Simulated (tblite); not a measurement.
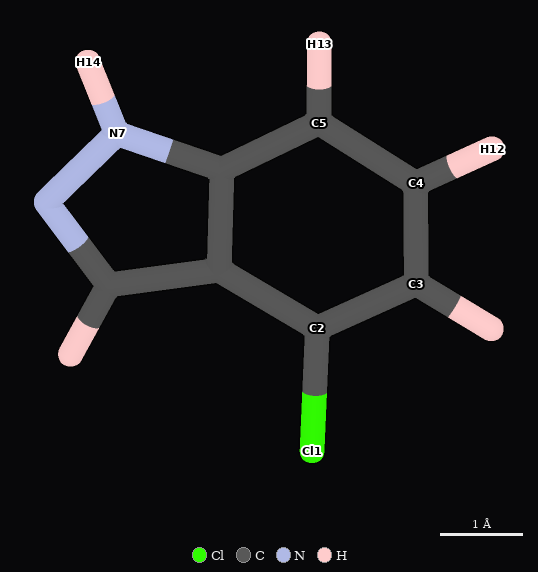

C₇H₅ClN₂, before the relaxation. A stick model, seen at a tilt.

These are results of tblite, GFN2-xTB geometry optimisation, gas phase, not measurements.

```xyz
15

Cl   -0.0645    3.1230   -0.0845
C     0.3604    1.4830   -0.0105
C     1.6986    1.0600    0.1438
C     1.9843   -0.2910    0.1938
C     0.9724   -1.2675    0.1325
C    -0.3487   -0.8112   -0.0191
N    -1.5339   -1.4776   -0.1223
N    -2.6006   -0.6749   -0.2398
C    -2.0763    0.5454   -0.2201
C    -0.6793    0.5401   -0.0772
H     2.4861    1.7948    0.2006
H     3.0165   -0.6200    0.3143
H     1.2045   -2.3231    0.1838
H    -1.6793   -2.4841   -0.1121
H    -2.7447    1.4111   -0.3051
```

**Where does the relaxation end?**

After 19 geometry steps the energy has fallen by 16.6 kJ/mol. Cl1 moves most after the best rigid fit: 0.066 Å. Largest moves by element: Cl 0.066 Å, N 0.047 Å, C 0.046 Å, H 0.037 Å. Among the contacts that change: C2–C3 1.412 → 1.375 Å, Cl1–C2 1.696 → 1.725 Å, C9–H15 1.097 → 1.071 Å, C6–C10 1.392 → 1.418 Å. Among the angles between lasting bonds that change: N7–N8–C9 103.6° → 107.5°, Cl1–C2–C10 117.5° → 120.0°, N8–C9–C10 113.0° → 110.7°.

Step by step:

```tsv
step	E − E(0), kJ/mol
0	0.00
1	-11.36
2	-13.88
3	-15.02
4	-15.78
5	-16.09
6	-16.31
7	-16.44
8	-16.51
9	-16.54
10	-16.56
11	-16.57
12	-16.59
13	-16.60
14	-16.60
15	-16.60
16	-16.60
17	-16.60
18	-16.61
19	-16.61
```

Final geometry:

```xyz
15

Cl   -0.0197    3.1717   -0.0821
C     0.3548    1.4899   -0.0033
C     1.6533    1.0587    0.1354
C     1.9522   -0.3086    0.2002
C     0.9756   -1.2740    0.1277
C    -0.3387   -0.8354   -0.0146
N    -1.5182   -1.4980   -0.1156
N    -2.5555   -0.6601   -0.2389
C    -2.0808    0.5570   -0.2209
C    -0.6693    0.5421   -0.0807
H     2.4523    1.7802    0.1958
H     2.9849   -0.6022    0.3104
H     1.2129   -2.3246    0.1789
H    -1.6768   -2.4918   -0.1089
H    -2.7315    1.4032   -0.3053
```

The end point in the same view:

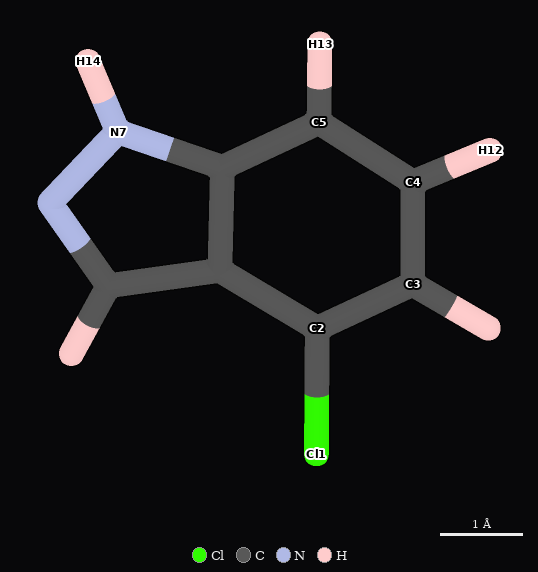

Run time: the GFN2-xTB geometry optimisation behind this (15 atoms in its input) took 0.56 s of wall time on one thread of AMD EPYC, with a peak memory of 0.18 GiB. The host was shared with other jobs.
